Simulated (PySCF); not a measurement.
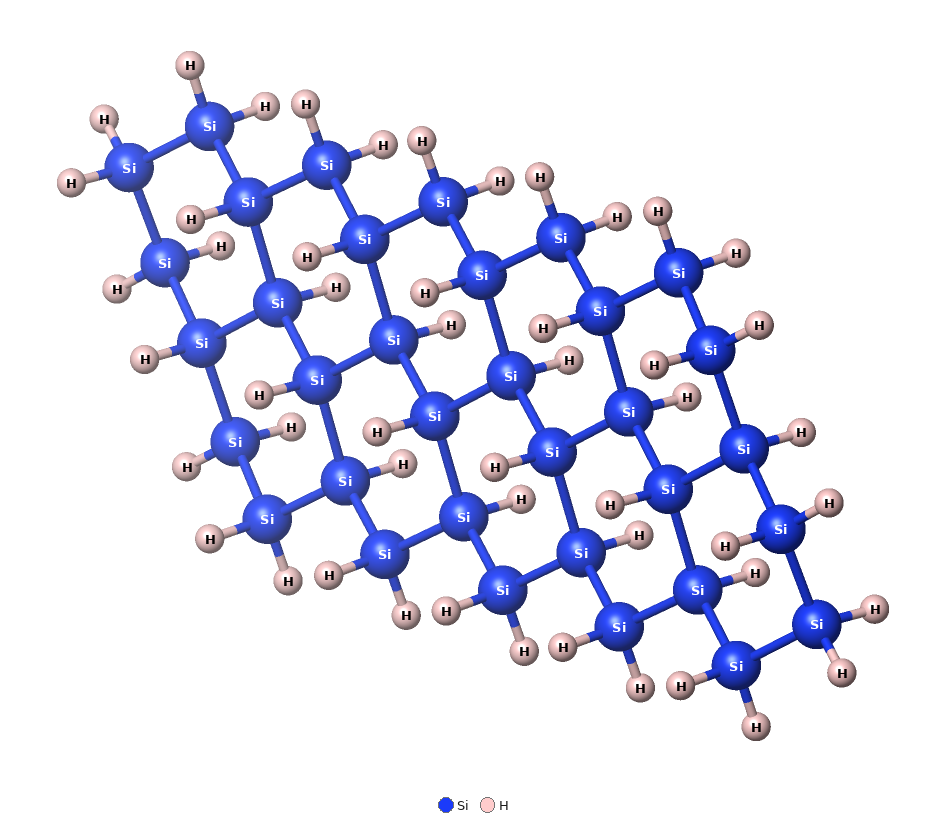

Computed geometry: GFN2-xTB optimisation. No frequency run is at hand to confirm it as a minimum. Method: PBE0/6-31G*, gas phase (PySCF 2.14.0). Excitations: vertical, Tamm–Dancoff approximation.

Predict the main results.

The species is Si₃₄H₅₀.
- dipole moment: 0.01 D
- HOMO energy (Kohn–Sham orbital): −6.89 eV
- LUMO energy (Kohn–Sham orbital): −2.11 eV
- HOMO–LUMO gap: 4.78 eV
- mean static polarisability: 1144.3 bohr³
- lowest vertical singlet excitation: 4.03 eV
- its oscillator strength: 0.014
- brightest of the 6 lowest singlets: 4.54 eV
- its oscillator strength: 1.50

The geometry is semi-empirical. Around Si such bond lengths and angles can be off by a tenth of an ångström or more and by several degrees, and values that hang on the shape move with them.

Time and hardware: the PySCF run behind this (84 atoms in its input) needed 6.1 min (wall time) on 8 threads of Arm Neoverse N1, with a peak memory of 4.5 GiB. The host was shared with other jobs, which can slow a run.
